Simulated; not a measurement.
**CH7ClGaN: density, localisation and related maps**

Input file:

```
crystal:
  periodic: [false, false, false]
  atoms:
    - { symbol: Ga, position_ang: [-1.632355, -0.143508, -0.369738] }
    - { symbol: Cl, position_ang: [0.042253, -3.013307, 0.8511] }
    - { symbol: H, position_ang: [-1.540193, -0.468678, -1.902923] }
    - { symbol: H, position_ang: [-2.829014, -0.272607, 0.639223] }
    - { symbol: H, position_ang: [0.284979, -1.711869, 0.89588] }
    - { symbol: "N", position_ang: [-0.018182, 0.525657, 0.395547] }
    - { symbol: C, position_ang: [1.186935, 0.965962, -0.311693] }
    - { symbol: H, position_ang: [-0.06416, 0.871117, 1.361388] }
    - { symbol: H, position_ang: [2.121303, 0.641527, 0.200417] }
    - { symbol: H, position_ang: [1.246361, 2.07433, -0.426844] }
    - { symbol: H, position_ang: [1.202172, 0.531375, -1.332356] }
basis:
  gaussian: { orbitals: def2-SVP }
hamiltonian:
  xc: blyp
relax:
  f_tol: 0.03
  max_steps: 50
output:
  orbitals: {}
```

Launched as:

```sh
dft run input.yaml --threads 2 --pin off --max-ram 3072MiB --backend cpu --events-out ev --progress --plain --runs-dir out
```

The fields are those of the run's last geometry, not of the input's.

These are results of RKS BLYP/def2-SVP, not measurements.

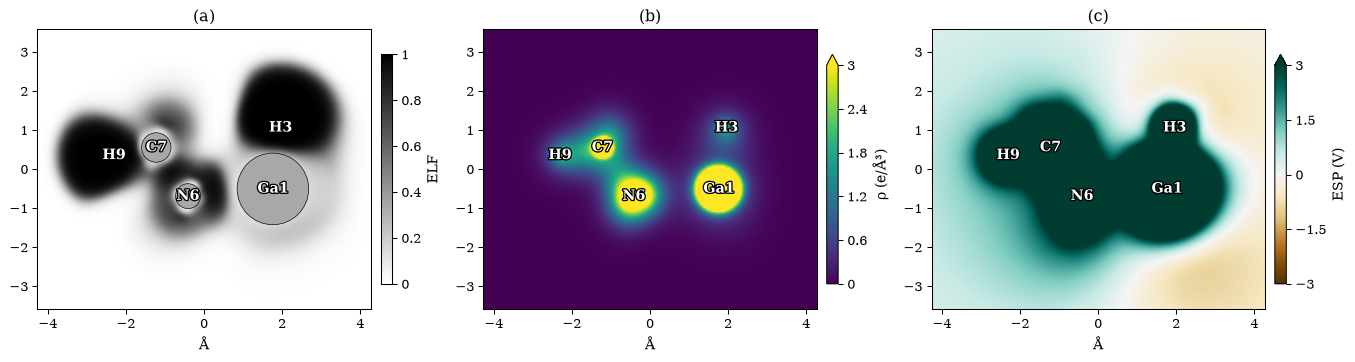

Figure 1. (a) ELF; (b) total electron density; (c) molecular electrostatic potential on the plane of atoms Ga1, N6 and C7. Grey discs cover the atomic cores in the ELF map.

> Read the bonding off the picture.

- Atoms in the plane: Ga, H, N and C.
- C–N (1.49 Å): the density is about 1.8 e/Å³ at the midpoint; the ELF peaks at about 0.95 between the atoms: localised, covalent bonding.
- Ga–N (2.18 Å): the density is about 0.44 e/Å³ at the midpoint; the ELF peaks at about 0.95 in the valence shell of N, 0.7 Å from its nucleus, and is about 0.30 at the midpoint.
- C–H (1.11 Å): ρ at the midpoint is about 1.9 e/Å³; the ELF climbs to about 1 towards the hydrogen, as it does in any bond to H; an ordinary covalent bond to hydrogen.
- Ga–H (1.58 Å): ρ at the midpoint is about 0.93 e/Å³; the ELF climbs to about 1 towards the hydrogen.
- In this plane, outside the dense part of the molecule, the potential is most negative (−0.9 V) near H4, which lies off the plane.

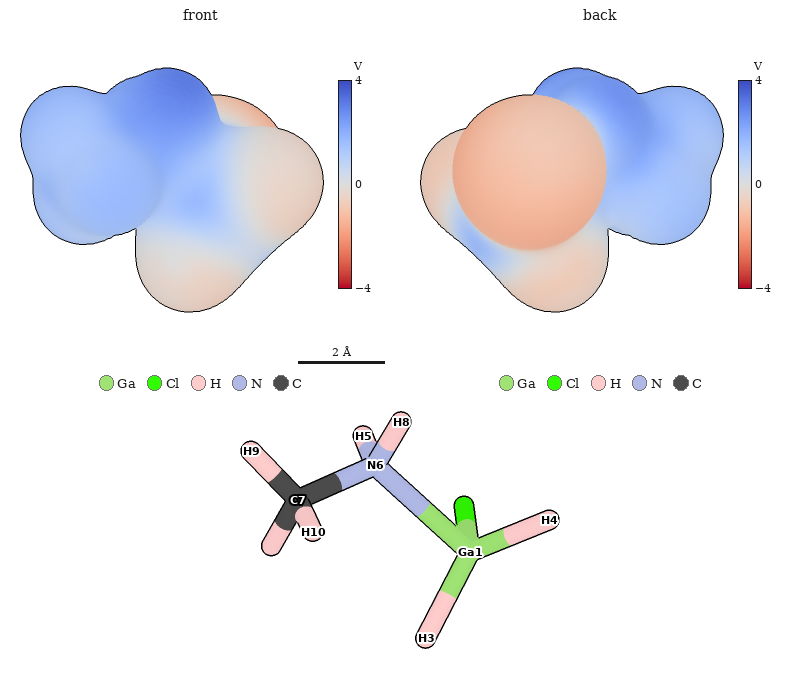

Figure 2. The molecular electrostatic potential painted on the density surface at 0.004 e/bohr³, seen from the front and from behind; the colour scale runs from red (negative) to blue (positive). The bare structure is drawn below in the same view.

> Which sites attract a positive test charge, and which a negative one?

A positive charge is drawn to the negative regions and a negative charge to the positive ones. The most negative region (about −1.4 V, or −32 kcal/mol for a unit charge) lies over Cl2, the most positive (about +3.0 V, or +69 kcal/mol for a unit charge) over H8.

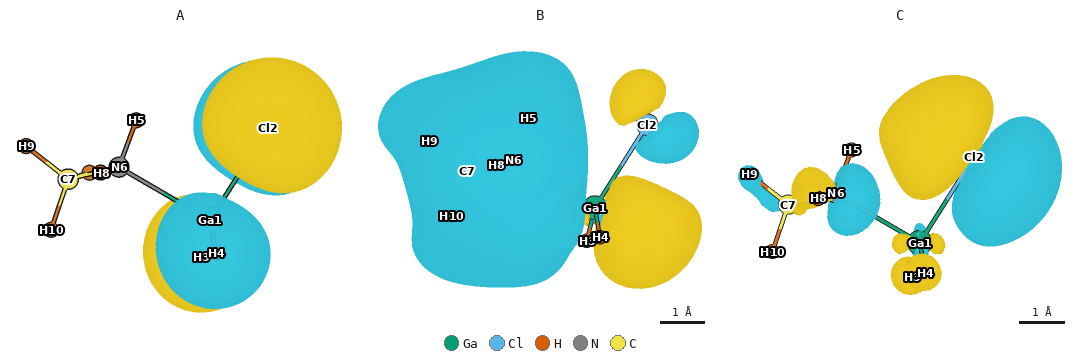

Figure 3. Three frontier orbitals at ±0.06 Å⁻³ᐟ² (yellow and cyan are the two phases), in no order.

> Which picture is the HOMO−1, the HOMO and the LUMO?

C is the HOMO−1 (−6.15 eV). By Hirshfeld shares it lies mainly on Cl2 (about 85 %); largely a lone pair of Cl2. A is the HOMO (−5.77 eV). Its weight (Hirshfeld) is mainly on Cl2 (about 70 %), Ga1 (about 10 %), H4 (about 10 %) and H3 (about 10 %); largely a lone pair of Cl2. B is the LUMO (−0.42 eV). Its weight (Hirshfeld) is mainly on Ga1 (about 25 %), H8 (about 20 %), N6 (about 15 %), C7 (about 10 %) and H5 (about 10 %).

> What is the HOMO–LUMO gap?

5.35 eV between the orbital energies.

Cost: the BLYP/def2-SVP relaxation behind this (11 atoms in its input) took 24 s of wall time on 2 threads of Intel Xeon 6985P-C (Granite Rapids), with a peak memory of 0.18 GiB. The host was shared, so the time is rough. The program was a development build.
